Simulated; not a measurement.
# linear Rh chain, moments started antiparallel: period, moment and channels by functional, part 2 of 4

How many channels does the linear Rh chain, moments started antiparallel carry, and how sure is the answer?

DFT PBE, plane waves, PAW; relaxation of a chain's period (the session's first sound run).

So far. Step 2 (Relaxation of atoms and period, level PBE, cutoff 420 …): The cell's length comes to 4.485 Å with no moment. The two atoms stand evenly on a line, so the true period is half of it. That is -17 % against the start, more than a small adjustment.

### 3. The wire at its relaxed period, level PBE, cutoff 420 eV

This step: DFT PBE, plane waves, PAW; channels and complex bands of a perfect chain.

At the relaxed period the Bloch states of the perfect chain are found at each energy: those that move forward count the open channels, and those that decay describe how a disturbance dies away inside the wire itself. An energy step of 0.035 eV is under the 0.039 eV that the program asks for its thermal average at 300 K.

Contents of input.yaml:

```yaml
crystal:
  lattice:
    - [7.5, 0.0, 0.0]
    - [0.0, 7.5, 0.0]
    - [0.0, 0.0, 4.4854266334]
  atoms:
    - { symbol: Rh, position: [0.5, 0.5, 0.0] }
    - { symbol: Rh, position: [0.5, 0.5, 0.5] }
kpoints:
  mp_grid: { grid: [1, 1, 18] }
  band_path: { path: ["Γ", Z], npoints: 60 }
scf:
  occupations: { method: fermi_dirac, width: 0.05 }
hamiltonian:
  xc: pbe
output:
  transmission:
    e_range: [-2, 2]
    de: 0.035
    kmesh: [1, 1]
    reduced_basis: true
    leads: [[0, 0]]
  dos: { projected: true, e_range: [-6, 4] }
  write_potential: true
  write_density: true
  volumetric_format: npy
  elf: true
```

Run with:

```
> dft run input.yaml --threads 4 --pin off --max-ram 8192MiB --backend cpu --events-out ev --progress --plain --runs-dir out
```

Numbers of over 12 decimals in the logs are rounded to 6 here.

The log of the run:

```text
[...]
Crystal: 2 atoms, lattice volume = 252.305 Å³
Basis set: ecut = 420 eV, 4975 PW (Γ)
Bands: 21, of which v1, the nominal top of the filled ones, is band 17 counted from 1 (16 counted from 0)
Symmetry: 32 space group operations
[...]
k-points: 10 of 18
[...]
SCF iter   1: F=—  HF=-12799.351361 eV  |F-HF|=—  |Δ(HF+E_count)|=         —  Δρ=1.07e-2  dr2=1.89e-1  ethr=1.77e-3  ⟨swp⟩=6.3  Hψ=1008  notcnv=0
[...]
SCF iter   7: F=-12799.350628 eV  HF=-12799.350628 eV  |F-HF|=6.31e-9  |Δ(HF+E_count)|=   1.40e-7  Δρ=3.63e-6  dr2=3.20e-8  ethr=2.94e-10  ⟨swp⟩=4.5  Hψ=643  notcnv=0
SCF 1 converged in 7 iterations: F = -12799.350628 eV  dr2 = 3.20e-8
[...]
NSCF: frozen V_eff on 61 k-points
transmission: 6 of 36 steps passed
transmission: 12 of 36 steps passed
[...]
transmission: 36 of 36 steps passed
WARN: The output density's exchange-correlation potential varies sharply where the density is thin. Do not read a vacuum level from v_tot or v_xc, or from such a field of the output density. On a cell that repeats whose density bears no net charge and no dipole along the vacuum's axis use v_es (v_loc + v_h of the components); under efield.dipole_correction with no amplitude use v_es + v_field, which holds any externa [...]
SCF converged after 7 iterations
Free energy (F): -12799.350628 eV
[...]
Internal energy: -12799.298348 eV  (E = F + TS)
E sigma→0 (E₀):  -12799.324488 eV
Entropy (-TS):   -0.052280 eV (-26.140 meV/atom)
Fermi energy:    -2.332508 eV
[...]
--- Band table (eV; the first three rows and the last of 10) ---
  k-point 0: bands = [... 13 lower, -3.3218, -2.3646, -2.3638, -1.1719, -0.9379, -0.9379, 0.8893, 0.8893]
  k-point 1: bands = [... 13 lower, -3.3021, -2.3759, -2.3751, -1.2136, -1.0414, -1.0414, 0.9714, 0.9714]
  k-point 2: bands = [... 13 lower, -3.2427, -2.4093, -2.4084, -1.3374, -1.3102, -1.3102, 1.1795, 1.1795]
  k-point 9: bands = [... 13 lower, -4.3156, -3.0631, -3.0631, -3.0598, -3.0598, -1.6003, -1.6003, 3.6818]
--- Transmission ---
  basis      : 497 plane waves across, 6 finite elements along
  points     : 1, standing for a mesh of 1 x 1
  filling    : by the input's occupations and mesh, since the crystals that have channels conduct as metals do. If one of these is a semiconductor, that mesh has misplaced its level
  energies   : 115 from -2.000000 to 1.990000 eV about the Fermi level, 0.035000 eV apart; the leads are filled to 0.000000 eV, and channels, transmission and decay are at -0.005000 eV
  crystal 0  : Rh2, at the sites [0, 0], period 4.4854 Å: whole cells are its period
    offset         : up to 0.0000 Å between an atom of the period and one for which it stands
    filled         : 23.2 meV over the level at which it is neutral
    channels       : 4.000000e0 a spin
    conductance    : 6.1323e14 S/m² at 300 K; may be off by some 0.0 % by where its bands' edges are placed, 8.6 % from the distance to neutral
```

Wall time 21 s (4 threads of Intel Xeon 6975P-C (Granite Rapids), shared host); peak memory 0.59 GiB.

The column dr2 measures how far the density is from self-consistency, as an energy; F and HF (Harris–Foulkes) agree once it is small.

Numbers from this step:

```
energy at zero smearing                                  : -12799.3245 eV
channels at the energy nearest the Fermi level, one spin : 4
conductance of the lead as this run defines it           : 4.452 G₀
band gap                                                 : 0 eV
```

Table of open channels of the lead, one spin by energy, zero at the Fermi level:

| energy (eV) | open channels of the lead, one spin |
| --- | --- |
| -2.000 | 3 |
| -1.510 | 3 |
| -0.985 | 6 |
| -0.495 | 6 |
| -0.005 | 4 |
| 0.485 | 4 |
| 1.010 | 4 |
| 1.500 | 1 |

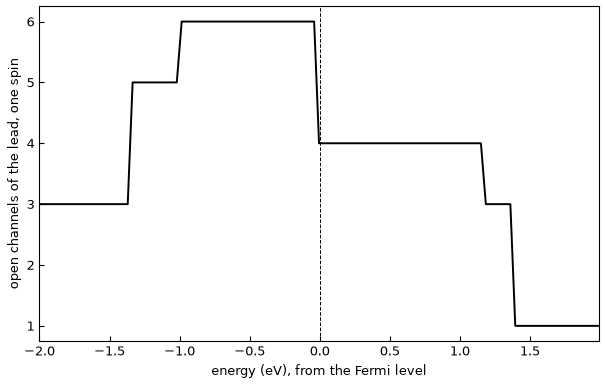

Open channels of the lead, one spin against energy.

The slowest values at each energy, most degenerate partners merged, listed up to 1.5 1/Å. The Im kz of the slowest decaying states by energy, zero at the Fermi level:

| energy (eV) | decay 1 (Å⁻¹) | decay 2 (Å⁻¹) | decay 3 (Å⁻¹) | decay 4 (Å⁻¹) |
| --- | --- | --- | --- | --- |
| -2.0000 | 0.558 | 0.625 | 0.630 | 1.34 |
| -1.7550 | 0.486 | 0.502 | 0.507 | 1.32 |
| -1.5100 | 0.320 | 0.327 | 0.401 | 1.30 |
| -1.2650 | 0.291 | 1.27 | 1.30 | 1.44 |
| -0.9850 | 1.24 | 1.27 | 1.41 | - |
| -0.7400 | 1.22 | 1.24 | 1.39 | - |
| -0.4950 | 1.19 | 1.22 | 1.36 | - |
| -0.2500 | 1.16 | 1.19 | 1.34 | - |
| -0.0050 | 0.119 | 0.120 | 1.14 | 1.16 |
| 0.2400 | 0.366 | 0.366 | 1.11 | 1.13 |
| 0.4850 | 0.489 | 0.489 | 1.08 | 1.10 |
| 0.7650 | 0.586 | 0.586 | 1.05 | 1.07 |
| 1.0100 | 0.652 | 0.652 | 1.02 | 1.04 |
| 1.2550 | 0.117 | 0.706 | 0.706 | 0.993 |
| 1.5000 | 0.075 | 0.219 | 0.751 | 0.751 |
| 1.7450 | 0.128 | 0.284 | 0.790 | 0.790 |

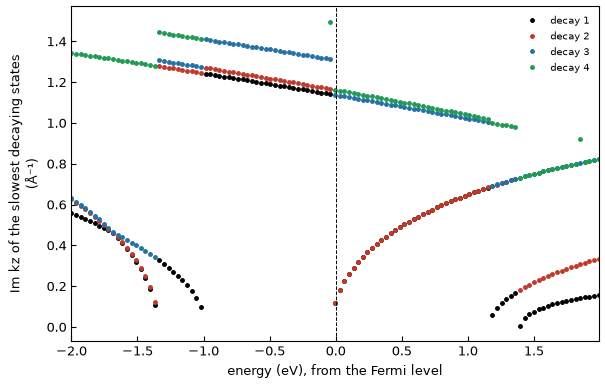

Im kz of the slowest decaying states, plotted against energy.

Electronic bands along the path, in eV, zero at the Fermi level:

| point | band 13 | band 14 | band 15 | band 16 | band 17 | band 18 | band 19 | band 20 |
| --- | --- | --- | --- | --- | --- | --- | --- | --- |
| Γ | -1.35 | -0.99 | -0.03 | -0.03 | 1.16 | 1.39 | 1.39 | 3.22 |
| Z | -1.98 | -1.98 | -0.73 | -0.73 | -0.73 | -0.73 | 0.73 | 0.73 |

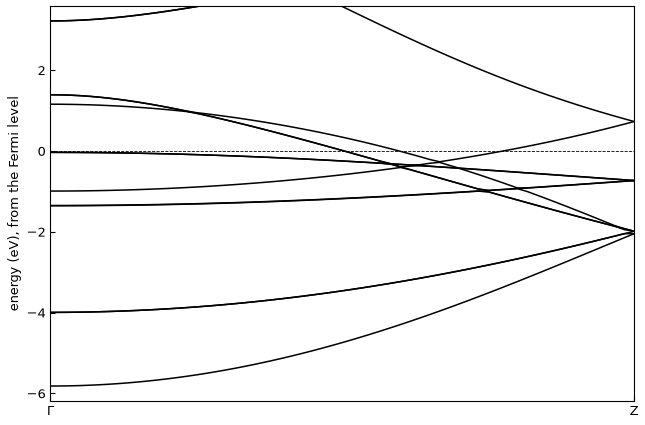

Electronic bands along the path.

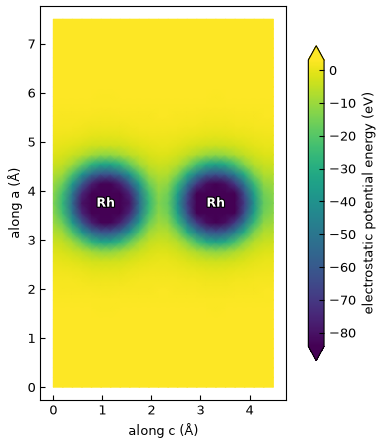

Electrostatic potential energy in the ca plane at fractional y = 0.500, with atoms of Rh within 0.2 Å of it. With pseudopotentials it is smooth inside the atoms' cores, unlike the true potential. The map starts off the cell's origin, so that atoms lie inside it.

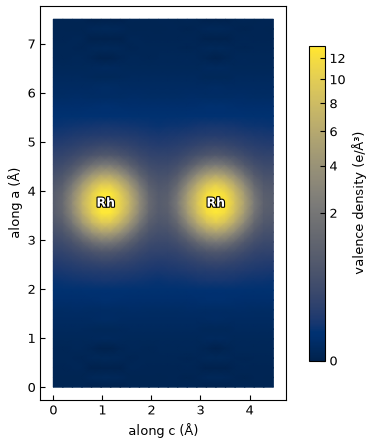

Valence density in the ca plane at fractional y = 0.500, with atoms of Rh within 0.2 Å of it. It is the smooth field of the valence electrons, not physical close to the nuclei. The map starts off the cell's origin, so that atoms lie inside it. The colour scale is stretched toward low values.

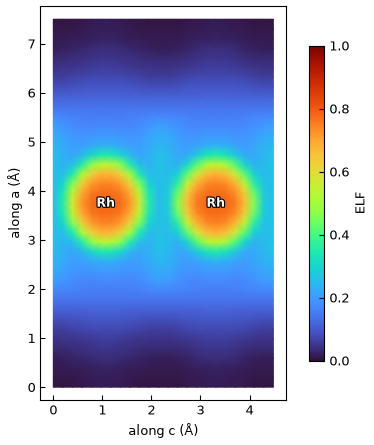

ELF in the ca plane at fractional y = 0.500, with atoms of Rh within 0.2 Å of it. It is the smooth field of the valence electrons, not physical close to the nuclei. The map starts off the cell's origin, so that atoms lie inside it.

By hand: the program gives 6.1323 × 10^14 S/m² over the cell's cross-section of 56.25 Å² = 5.625 × 10^-19 m², so one cell conducts 3.449 × 10^-4 S. Divided by G0 = 2e²/h = 7.748 × 10^-5 S this is 4.45 G0, a resistance of 2.90 kΩ.

At the computed energy nearest the Fermi level there are 4 channels a spin, and the thermal average gives 4.45 G₀.

### 4. Relaxing the period

This step: DFT RPBE, plane waves, PAW; relaxation of a chain's period.

The relaxation is repeated under another functional. RPBE strengthens the exchange enhancement and tends to longer, weaker bonds than PBE.

Contents of input.yaml:

```yaml
crystal:
  lattice:
    - [7.5, 0.0, 0.0]
    - [0.0, 7.5, 0.0]
    - [0.0, 0.0, 5.396]
  atoms:
    - { symbol: Rh, position: [0.5, 0.5, 0.0], spin: 1.0 }
    - { symbol: Rh, position: [0.5, 0.5, 0.5], spin: -1.0 }
magnetization:
  spin_polarized: true
kpoints:
  mp_grid: { grid: [1, 1, 15] }
scf:
  occupations: { method: fermi_dirac, width: 0.05 }
hamiltonian:
  xc: rpbe
relax:
  cell: { fix: [a, b, alpha, beta, gamma] }
  max_steps: 60
```

The log of the run:

```text
[...]
Crystal: 2 atoms, lattice volume = 303.525 Å³
Basis set: ecut = 420 eV, 5939 PW (Γ), exchange–correlation on 108×108×80 points (8 copies of the dense FFT grid, shifted against one another)
Bands: 22, of which v1, the nominal top of the filled ones, is band 17 counted from 1 (16 counted from 0)
Symmetry: 16 space group operations
[...]
0.000000      -0.161148       0.000000
        0.000000       0.000000       0.010187
  P = ⅓ Tr σ = -0.1040 GPa (-1.040 kbar)
--- Relaxed structure (6 steps of the walk, 6 accepted, 1 SCFs on fresh bases) ---
[...]
cell:  # Å, volume = 254.4995 Å³
    - [7.5, 0.0, 0.0]
    - [0.0, 7.5, 0.0]
    - [0.0, 0.0, 4.524435]
  atoms:
    - { symbol: Rh, position: [0.5, 0.5, 0.0] }
    - { symbol: Rh, position: [0.5, 0.5, 0.5] }
[key lines of the parts left out:]
SCF converged after 10 iterations
Magnetization: 0.0000 μB (17.0000 up, 17.0000 down)
Free energy (F): -12814.998171 eV
Fermi energy:    -2.213226 eV
```

The job ended after 14 s (4 threads; peak memory 0.65 GiB; 25 s of CPU time).

Relaxation path:

| step | energy less that of the first step (eV) | largest force component (eV/Å) | pressure (GPa) | volume (Å³) |
| --- | --- | --- | --- | --- |
| 1 | 0.0000 | 0.0000 | -1.84 | 303.53 |
| 2 | -0.5278 | 0.0000 | -2.03 | 288.73 |
| 3 | -1.0232 | 0.0000 | -1.65 | 273.93 |
| 4 | -1.3302 | 0.0000 | -0.62 | 259.13 |
| 5 | -1.3441 | 0.0000 | 0.27 | 251.70 |
| 6 | -1.3537 | 0.0000 | -0.10 | 254.50 |
| 7* | -1.3460 | 0.0000 | -0.10 | 254.50 |

Relaxation steps marked * repeat the geometry before them on a plane-wave basis chosen anew for their cell, so energy and pressure can jump there.

The run keeps the 16 symmetry operations that it works with, so distortions that break them were not tested.

| cell as run | before | after | change |
| --- | --- | --- | --- |
| c (Å) | 5.396 | 4.524 | -16.2 % |

The relaxed structure:

```cif
data_structure
_symmetry_space_group_name_H-M 'P 1'
_symmetry_Int_Tables_number 1
_cell_length_a 7.5000
_cell_length_b 7.5000
_cell_length_c 4.5244
_cell_angle_alpha 90.000
_cell_angle_beta 90.000
_cell_angle_gamma 90.000
_cell_volume 254.50
loop_
_atom_site_label
_atom_site_type_symbol
_atom_site_fract_x
_atom_site_fract_y
_atom_site_fract_z
_atom_site_occupancy
Rh1 Rh 0.50000 0.50000 0.00000 1
Rh2 Rh 0.50000 0.50000 0.50000 1
```

The cell's length comes to 4.524 Å, +0.9 % against the first run, with no moment. The two atoms stand evenly on a line, so the true period is half of it. That is -16 % against the start, more than a small adjustment.

The cell shrank by 16.2 % in its periodic edges.

### 5. The wire at its relaxed period, level RPBE, cutoff 420 eV

This step: DFT RPBE, plane waves, PAW; channels and complex bands of a perfect chain.

The channels are counted again under RPBE, at the period that it gave.

Contents of input.yaml:

```yaml
crystal:
  lattice:
    - [7.5, 0.0, 0.0]
    - [0.0, 7.5, 0.0]
    - [0.0, 0.0, 4.5244350395]
  atoms:
    - { symbol: Rh, position: [0.5, 0.5, 0.0] }
    - { symbol: Rh, position: [0.5, 0.5, 0.5] }
kpoints:
  mp_grid: { grid: [1, 1, 18] }
  band_path: { path: ["Γ", Z], npoints: 60 }
scf:
  occupations: { method: fermi_dirac, width: 0.05 }
hamiltonian:
  xc: rpbe
output:
  transmission:
    e_range: [-2, 2]
    de: 0.035
    kmesh: [1, 1]
    reduced_basis: true
    leads: [[0, 0]]
  dos: { projected: true, e_range: [-6, 4] }
```

The log of the run:

```text
[...]
Crystal: 2 atoms, lattice volume = 254.499 Å³
Basis set: ecut = 420 eV, 5023 PW (Γ)
Bands: 21, of which v1, the nominal top of the filled ones, is band 17 counted from 1 (16 counted from 0)
Symmetry: 32 space group operations
[...]
k-points: 10 of 18
[...]
k-point 9: bands = [... 13 lower, -4.1354, -2.9185, -2.9185, -2.9149, -2.9149, -1.4651, -1.4651, 3.7525]
--- Transmission ---
  basis      : 497 plane waves across, 6 finite elements along
  points     : 1, standing for a mesh of 1 x 1
[...]
crystal 0  : Rh2, at the sites [0, 0], period 4.5244 Å: whole cells are its period
[...]
filled         : 28.5 meV over the level at which it is neutral
    channels       : 4.000000e0 a spin
[...]
[key lines of the parts left out:]
SCF converged after 8 iterations
Free energy (F): -12815.001678 eV
Fermi energy:    -2.212420 eV
```

The job ended after 19 s (4 threads; peak memory 0.59 GiB).

Open channels of the lead, one spin against energy, zero at the Fermi level:

| energy (eV) | open channels of the lead, one spin |
| --- | --- |
| -2.0000 | 3 |
| -1.7550 | 3 |
| -1.5100 | 3 |
| -1.2650 | 5 |
| -0.9850 | 5 |
| -0.7400 | 6 |
| -0.4950 | 6 |
| -0.2500 | 6 |
| -0.0050 | 4 |
| 0.2400 | 4 |
| 0.4850 | 4 |
| 0.7650 | 4 |
| 1.0100 | 4 |
| 1.2550 | 3 |
| 1.5000 | 1 |
| 1.7450 | 1 |

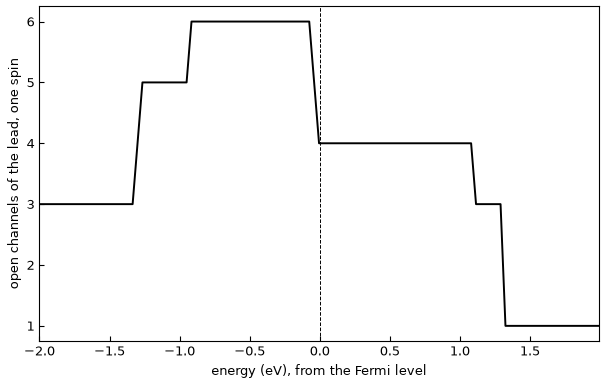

Open channels of the lead, one spin, plotted against energy.

At the computed energy nearest the Fermi level there are 4 channels a spin, and the thermal average gives 4.35 G₀.

### 6. Relaxation of atoms and period

This step: DFT LDA, plane waves, PAW; relaxation of a chain's period.

The relaxation is repeated under another functional. LDA has no gradient terms and tends to overbind, so it marks the short end of the likely bond lengths.

Contents of input.yaml:

```yaml
crystal:
  lattice:
    - [7.5, 0.0, 0.0]
    - [0.0, 7.5, 0.0]
    - [0.0, 0.0, 5.396]
  atoms:
    - { symbol: Rh, position: [0.5, 0.5, 0.0], spin: 1.0 }
    - { symbol: Rh, position: [0.5, 0.5, 0.5], spin: -1.0 }
magnetization:
  spin_polarized: true
kpoints:
  mp_grid: { grid: [1, 1, 15] }
scf:
  occupations: { method: fermi_dirac, width: 0.05 }
hamiltonian:
  xc: lda
relax:
  cell: { fix: [a, b, alpha, beta, gamma] }
  max_steps: 60
```

The log of the run:

```text
[...]
Crystal: 2 atoms, lattice volume = 303.525 Å³
Basis set: ecut = 420 eV, 5939 PW (Γ)
Bands: 22, of which v1, the nominal top of the filled ones, is band 17 counted from 1 (16 counted from 0)
Symmetry: 16 space group operations
[...]
k-points: 8 of 15
[...]
Starting moments: Σ|m| = 2 μB on 2 of 2 sites
[...]
0.000000      -0.148136       0.000000
        0.000000       0.000000       0.007386
  P = ⅓ Tr σ = -0.0963 GPa (-0.963 kbar)
--- Relaxed structure (6 steps of the walk, 6 accepted, 1 SCFs on fresh bases) ---
[...]
cell:  # Å, volume = 246.4448 Å³
    - [7.5, 0.0, 0.0]
    - [0.0, 7.5, 0.0]
    - [0.0, 0.0, 4.381241]
  atoms:
    - { symbol: Rh, position: [0.5, 0.5, 0.0] }
    - { symbol: Rh, position: [0.5, 0.5, 0.5] }
[key lines of the parts left out:]
SCF converged after 11 iterations
Magnetization: 0.0000 μB (17.0000 up, 17.0000 down)
Free energy (F): -12549.349954 eV
Fermi energy:    -2.607451 eV
```

Wall time 12 s (4 threads); peak memory 0.59 GiB; 21 s of CPU time.

The steps of the relaxation:

| step | energy less that of the first step (eV) | largest force component (eV/Å) | pressure (GPa) | volume (Å³) |
| --- | --- | --- | --- | --- |
| 1 | 0.0000 | 0.0000 | -2.77 | 303.53 |
| 2 | -0.7635 | 0.0000 | -2.84 | 288.73 |
| 3 | -1.4963 | 0.0000 | -2.56 | 273.93 |
| 4 | -2.0755 | 0.0000 | -1.68 | 259.13 |
| 5 | -2.2750 | 0.0000 | 0.27 | 244.34 |
| 6 | -2.2821 | 0.0000 | -0.10 | 246.44 |
| 7* | -2.2790 | 0.0000 | -0.10 | 246.44 |

Relaxation steps marked * repeat the geometry before them on a plane-wave basis chosen anew for their cell, so energy and pressure can jump there.

Forces are held to the 16 operations that the run works with; a distortion that breaks them can't arise in this run.

| cell as run | before | after | change |
| --- | --- | --- | --- |
| c (Å) | 5.396 | 4.381 | -18.8 % |

Final coordinates:

```cif
data_structure
_symmetry_space_group_name_H-M 'P 1'
_symmetry_Int_Tables_number 1
_cell_length_a 7.5000
_cell_length_b 7.5000
_cell_length_c 4.3812
_cell_angle_alpha 90.000
_cell_angle_beta 90.000
_cell_angle_gamma 90.000
_cell_volume 246.44
loop_
_atom_site_label
_atom_site_type_symbol
_atom_site_fract_x
_atom_site_fract_y
_atom_site_fract_z
_atom_site_occupancy
Rh1 Rh 0.50000 0.50000 0.00000 1
Rh2 Rh 0.50000 0.50000 0.50000 1
```

The cell's length comes to 4.381 Å, -2.3 % against the first run, with no moment. The two atoms stand evenly on a line, so the true period is half of it. That is -19 % against the start, more than a small adjustment.

### 7. Bands of the perfect wire, level LDA, cutoff 420 eV

This step: DFT LDA, plane waves, PAW; channels and complex bands of a perfect chain.

The channels are counted again under LDA, at the period that it gave.

Contents of input.yaml:

```yaml
crystal:
  lattice:
    - [7.5, 0.0, 0.0]
    - [0.0, 7.5, 0.0]
    - [0.0, 0.0, 4.3812409675]
  atoms:
    - { symbol: Rh, position: [0.5, 0.5, 0.0] }
    - { symbol: Rh, position: [0.5, 0.5, 0.5] }
kpoints:
  mp_grid: { grid: [1, 1, 19] }
  band_path: { path: ["Γ", Z], npoints: 60 }
scf:
  occupations: { method: fermi_dirac, width: 0.05 }
hamiltonian:
  xc: lda
output:
  transmission:
    e_range: [-2, 2]
    de: 0.035
    kmesh: [1, 1]
    reduced_basis: true
    leads: [[0, 0]]
  dos: { projected: true, e_range: [-6, 4] }
```

The log of the run:

```text
[...]
Crystal: 2 atoms, lattice volume = 246.445 Å³
Basis set: ecut = 420 eV, 4863 PW (Γ)
Bands: 21, of which v1, the nominal top of the filled ones, is band 17 counted from 1 (16 counted from 0)
Symmetry: 32 space group operations
[...]
k-points: 10 of 19
[...]
k-point 9: bands = [... 13 lower, -4.3619, -3.4592, -3.4560, -3.3368, -3.3341, -2.0956, -1.6474, 3.3053]
--- Transmission ---
  basis      : 497 plane waves across, 6 finite elements along
  points     : 1, standing for a mesh of 1 x 1
[...]
crystal 0  : Rh2, at the sites [0, 0], period 4.3812 Å: whole cells are its period
[...]
filled         : 8.1 meV over the level at which it is neutral
    channels       : 4.000000e0 a spin
[...]
[key lines of the parts left out:]
SCF converged after 8 iterations
Free energy (F): -12549.350352 eV
Fermi energy:    -2.593129 eV
```

Run time: 15 s. Hardware: 4 threads; peak memory 0.56 GiB; 29 s of CPU time.

Table of open channels of the lead, one spin by energy, zero at the Fermi level:

| energy (eV) | open channels of the lead, one spin |
| --- | --- |
| -2.0000 | 3 |
| -1.7550 | 3 |
| -1.5100 | 3 |
| -1.2650 | 5 |
| -0.9850 | 6 |
| -0.7400 | 6 |
| -0.4950 | 6 |
| -0.2500 | 6 |
| -0.0050 | 4 |
| 0.2400 | 4 |
| 0.4850 | 4 |
| 0.7650 | 4 |
| 1.0100 | 4 |
| 1.2550 | 4 |
| 1.5000 | 3 |
| 1.7450 | 1 |

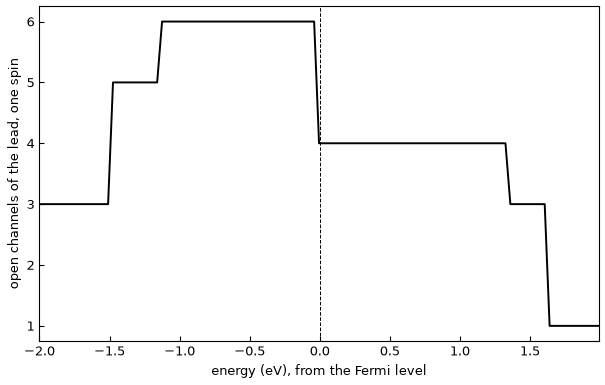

Open channels of the lead, one spin against energy.

At the computed energy nearest the Fermi level there are 4 channels a spin, and the thermal average gives 4.78 G₀.

(Part 2 of 4 ends here.)

[Logs are printed without paths, hosts, clocks, repeated set-up lines and the standing remarks that a program may print on its own settings, such as how far it seeks lower states.]

[Hosts, paths, dates, database ids (printed as entryN), source tags and the programs' standing remarks are cut or masked in the printed files.]
